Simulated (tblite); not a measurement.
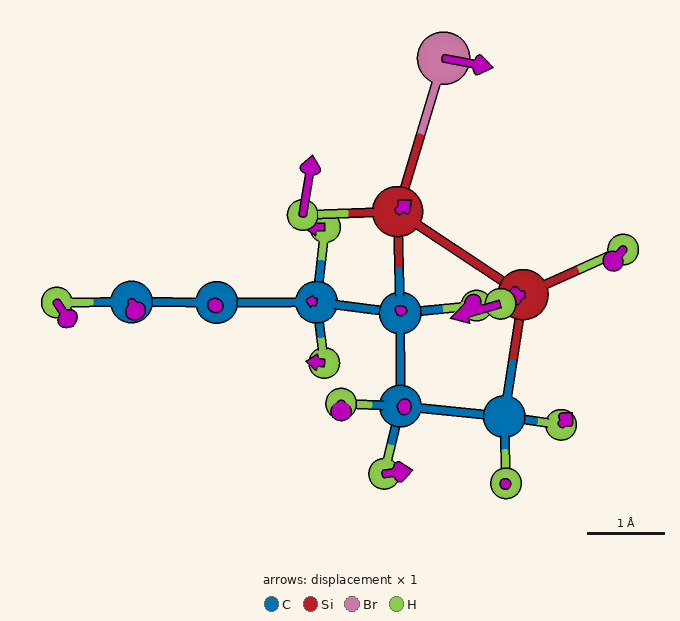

A relaxation of C6H11BrSi2. The starting structure is drawn; purple arrows show the displacements, at their true length. The two geometries are superimposed by the best rigid fit.

A ball-and-stick model, seen at a tilt.

Method: GFN2-xTB geometry optimisation, gas phase (tblite 0.8.0). 

Question: What did the optimiser do to the structure, and how much energy did it gain?

Answer: An H atom moves most after the best rigid fit: 1.03 Å. Largest moves by element: H 1.03 Å, Br 0.78 Å, C 0.51 Å, Si 0.32 Å. Among the contacts that change: C–C 1.479 → 1.531 Å, Br–Si 2.214 → 2.252 Å, Si–Si 2.277 → 2.313 Å, C–H 1.130 → 1.095 Å. Among the angles between lasting bonds that change: Si–Si–H 109.4° → 124.6°, Br–Si–H 115.4° → 101.3°, Si–Si–H 110.3° → 118.5°. Among other motions, torsion angles change about C–Si by about 25°, Si–Si by about 20°, C–C by about 20°. Over 107 geometry steps the energy falls by 54.2 kJ/mol. Cost: 2.2 s on 1 thread of Arm Neoverse N1, on a shared host.
